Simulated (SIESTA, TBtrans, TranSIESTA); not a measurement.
# Pt(111) with the stacking steps -: electron transport, first of a series, part 4 of 4

Aim: the trend of the conductance over a series that starts from Pt(111) with the stacking steps -. The current runs along the third cell vector; the first and last atoms are layers of the leads.

SIESTA 5.4.2, TranSIESTA 5.4.2 and TBtrans 5.4.2; PBE, numerical atomic orbitals (DZP), PseudoDojo norm-conserving files converted to PSML; Green functions with half-infinite leads (the session's first sound run).

So far, conductance (G₀): step 4 (T(E) at 0 V, 14 atoms, case reversed stacking steps 1) 1.18; step 8 (15 atoms, case reversed stacking steps 3) 1.26; step 10 (17 atoms, case reversed stacking steps 4) 1.18; step 12 (19 atoms, case reversed stacking steps 5) 1.21; step 14 (20 atoms, case reversed stacking steps 7) 1.16.

## Step 16: Transmission at zero bias, 22 atoms, case reversed stacking steps 8

This step: PBE, numerical atomic orbitals (DZP), PseudoDojo norm-conserving files converted to PSML; open system by non-equilibrium Green functions (TBtrans 5.4.2).

TBT.fdf

```
TS.Voltage 0 eV
%block TBT.k
  18 0 0 0.0
  0 18 0 0.0
  0 0 1 0.0
%endblock TBT.k
%block TBT.Contour.line
  from -1.02 eV to 1.02 eV
  delta 0.04 eV
  method mid-rule
%endblock TBT.Contour.line
TBT.T.Bulk true
TBT.DOS.Gf true
TBT.T.Eig 0
TBT.Elecs.Eta 0.0001 eV
%include DEV.fdf
```

Command:

```sh
> OMP_NUM_THREADS=1 mpirun -n 4 tbtrans TBT.fdf > s6.tbt0.out
```

The log of the run:

```text
[set-up: chosen lines alone; mixer, timer, moment and ruler lines and repeats of a warning are left out throughout]
                           *  WELCOME TO TBtrans  *
reinit: Reading from file TBT.fdf
reinit: System Label: DEV
tbt: Number of transport k-points = 164
tbt: Electronic temperature (reference)             =  300.0000 K
tbt: No applied bias
tbt:           >> Electrodes <<
tbt: >> Left
tbt:   Chemical shift                               =    0.000000 eV
tbt:   Electronic temperature                       =  300.000000 K
[...]
tbt:   Electronic temperature                       =  300.000000 K
tbt:   Electrode self-energy imaginary Eta          =  0.1000E-03 eV
ts:              >> TBtrans contour <<
 Left principal cell is perfect!
 Right principal cell is perfect!
Region (16): [A]-device
  [ 4 -- 19 ]
  [ 1 -- 3 ]
  [ 4 -- 5 ]
  [ 20 -- 22 ]
  [ 18 -- 19 ]
Region (9): [TRI] device region
tbt: [memory] sum of electrode and sparse: 7.085 MB
tbt: Estimated file size of DEV.TBT.nc: 13.443 MB
[...]
Currents (ensure entire Fermi function window):
Left -> Right, V [V] / I [A]:  0.00000     V /  0.00000     A
Left -> Right, V [V] / P [W]:  0.00000     V /  0.00000     W
```

The job ended after 57 s (4 MPI ranks of Arm Neoverse V1, shared host; peak memory 0.22 GiB).

One spin. Transmission against energy, zero at the Fermi level:

| energy (eV) | transmission |
| --- | --- |
| -1.000 | 1.22 |
| -0.880 | 1.17 |
| -0.760 | 1.19 |
| -0.640 | 1.20 |
| -0.520 | 1.38 |
| -0.400 | 1.53 |
| -0.280 | 1.65 |
| -0.160 | 1.46 |
| -0.040 | 1.31 |
| 0.000 | 1.13 |
| 0.040 | 1.14 |
| 0.160 | 0.697 |
| 0.280 | 0.580 |
| 0.400 | 0.563 |
| 0.520 | 0.530 |
| 0.640 | 0.571 |
| 0.760 | 0.552 |
| 0.880 | 0.552 |
| 0.960 | 0.653 |
| 1.000 | 0.618 |

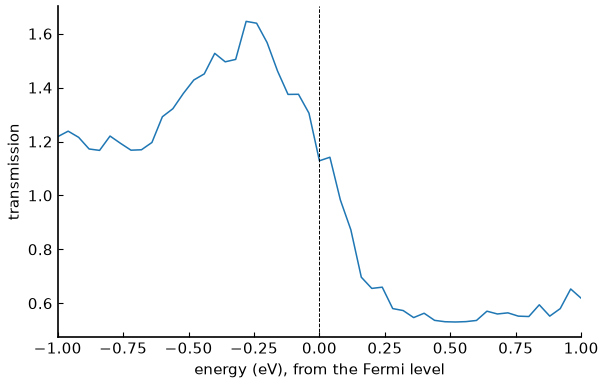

Transmission against energy.

The conductance is 1.18 G0, within 0.5 % of that of the case reversed stacking steps 1. Per area that is a resistance of 7.5e-4 Ω µm², or 0.247 fΩ m² once the contact resistance of the lead's 1.758 channels (thermal mean) is taken off.

## Step 17: The series together

Results by setting:

| case | conductance (G₀) |
| --- | --- |
| reversed stacking steps 1 | 1.178 |
| reversed stacking steps 2 | 1.201 |
| reversed stacking steps 3 | 1.264 |
| reversed stacking steps 4 | 1.180 |
| reversed stacking steps 5 | 1.210 |
| reversed stacking steps 7 | 1.161 |
| reversed stacking steps 8 | 1.177 |

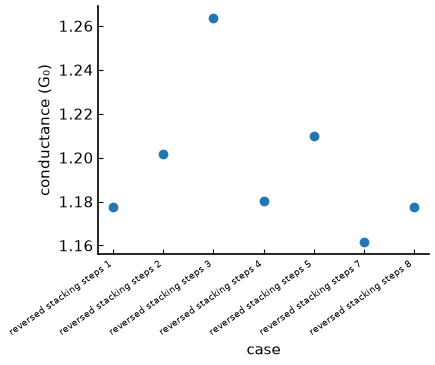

The series as plots.

The runs together. The transmission by energy, zero at the Fermi level:

| energy (eV) | reversed stacking steps 1 | reversed stacking steps 2 | reversed stacking steps 3 | reversed stacking steps 5 | reversed stacking steps 7 | reversed stacking steps 8 |
| --- | --- | --- | --- | --- | --- | --- |
| -1.000 | 1.27 | 1.29 | 1.35 | 1.22 | 1.19 | 1.22 |
| -0.960 | 1.30 | 1.32 | 1.41 | 1.24 | 1.26 | 1.24 |
| -0.800 | 1.22 | 1.23 | 1.24 | 1.23 | 1.17 | 1.22 |
| -0.600 | 1.33 | 1.36 | 1.26 | 1.30 | 1.33 | 1.29 |
| -0.400 | 1.50 | 1.59 | 1.42 | 1.55 | 1.45 | 1.53 |
| -0.280 | 1.65 | 1.71 | 1.55 | 1.66 | 1.67 | 1.65 |
| -0.240 | 1.69 | 1.70 | 1.57 | 1.64 | 1.73 | 1.64 |
| -0.200 | 1.63 | 1.64 | 1.54 | 1.58 | 1.67 | 1.57 |
| 0.000 | 1.16 | 1.15 | 1.26 | 1.19 | 1.15 | 1.13 |
| 0.200 | 0.752 | 0.819 | 0.732 | 0.676 | 0.719 | 0.655 |
| 0.400 | 0.563 | 0.585 | 0.549 | 0.550 | 0.546 | 0.563 |
| 0.600 | 0.547 | 0.558 | 0.579 | 0.529 | 0.525 | 0.536 |
| 0.800 | 0.554 | 0.596 | 0.572 | 0.549 | 0.546 | 0.551 |
| 0.960 | 0.669 | 0.650 | 0.585 | 0.584 | 0.609 | 0.653 |
| 1.000 | 0.629 | 0.640 | 0.601 | 0.605 | 0.642 | 0.618 |

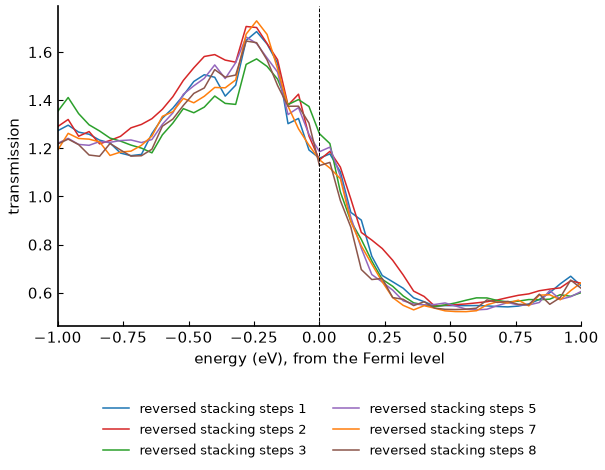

Transmission, plotted against energy.

## Step 18: Trend over the series

This step: conductance over a series of junctions (SIESTA post-processed).

The members are gathered to read the trend.

The conductance by reversed stacking steps:

| reversed stacking steps | conductance (G0 = 2e²/h, a cell) |
| --- | --- |
| 1.00 | 1.18 |
| 2.00 | 1.20 |
| 3.00 | 1.26 |
| 4.00 | 1.18 |
| 5.00 | 1.21 |
| 7.00 | 1.16 |
| 8.00 | 1.18 |

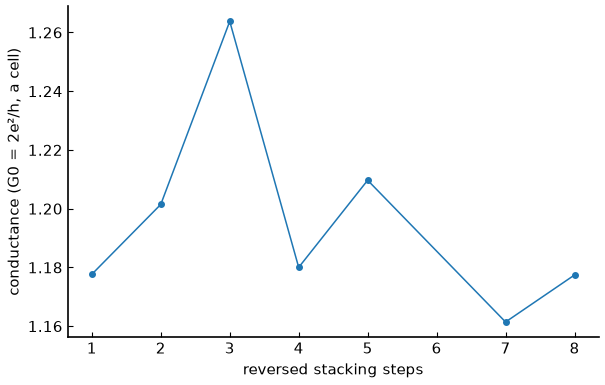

Conductance against reversed stacking steps.

## Step 19: Results

| Property | Result |
| --- | --- |
| conductance, reversed stacking steps 1 | 1.18 G₀ |
| conductance, reversed stacking steps 8 | 1.18 G₀ |

The conductance goes from 1.18 to 1.18 G0 as the reversed stacking steps goes from 1 to 8, not monotonically: its largest value, 1.26 G0, lies at 3 and its least, 1.16 G0, at 7. In the case reversed stacking steps 1 the junction passes 67 % of what the lead's channels allow. The geometry stands as built, unrelaxed. In the case reversed stacking steps 8 T(E) doesn't run one way near the Fermi level; it lies from 0.98 to 1.4 within 0.08 eV. The transverse mesh and the energy step were not refined, so the conductance is not shown to be converged. TranSIESTA warns that the electrodes have fewer than the 20 k-points along the current that it recommends. Spin-orbit coupling is left out. Of the session's 25 records, 9 are not shown: repeated electrode runs and relaxations, cycles of the same form as earlier ones, some side tests of settings, or summaries that rest on unsound runs.

[Logs are printed without paths, hosts, clocks, repeated set-up lines and the standing remarks that a program may print on its own settings, such as how far it seeks lower states.]

[Hosts, paths, dates, database ids (printed as entryN), source tags and the programs' standing remarks are cut or masked in the printed files.]

[The hand estimate by Mott's formula is printed only where it lies within 25 % of the full integral.]
